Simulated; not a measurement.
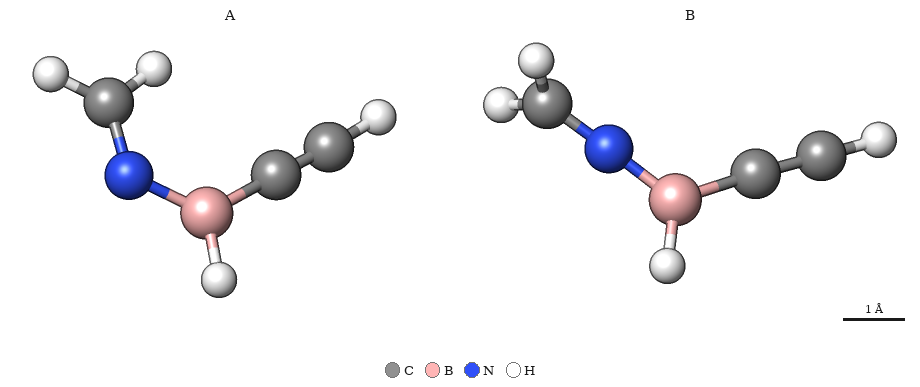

Two geometries of C$_{3}$H$_{4}$BN, drawn at one scale. One is the start of a relaxation, the other its converged end. A ball-and-stick model, seen at a tilt.

Theory: RKS revPBE/cc-pVDZ. Set-up: no spin polarisation; force threshold 0.015 eV/Å; at most 40 steps.

### Which one is relaxed?

Structure B is the relaxed one. The run was meant to prepare an end point of a later path (torsion) calculation, from a guessed geometry; whether the relaxed structure still is that end point isn't judged here. Over 19 accepted moves (21 points after the start) the energy falls by 1.466 eV. The largest force component goes from 12 to 0.011 eV/Å. The line search rejected the trial steps at points 14, 18 of the run, counted from 0. The largest move after the best rigid fit is that of an H atom, 1.95 Å. By element the largest moves are H 1.95 Å, N 0.71 Å, C 0.55 Å, B 0.32 Å. Some distances before and after: C–N 1.350 → 1.259 Å, C–C 1.149 → 1.232 Å, B–N 1.450 → 1.378 Å, C–H 1.132 → 1.080 Å. Bond angles that change, for instance: B–N–C 121.7° → 178.5°, C–B–N 125.7° → 121.2°, C–B–H 117.7° → 121.8°.

Run time: the revPBE/cc-pVDZ relaxation behind this (9 atoms in its input) took 59 s of wall time on one thread (processor not recorded). Command: `dft run input.yaml --threads 1 --pin off --max-ram 2048MiB --backend cpu --events-out ev --progress --plain --runs-dir out`. The program was a development build.
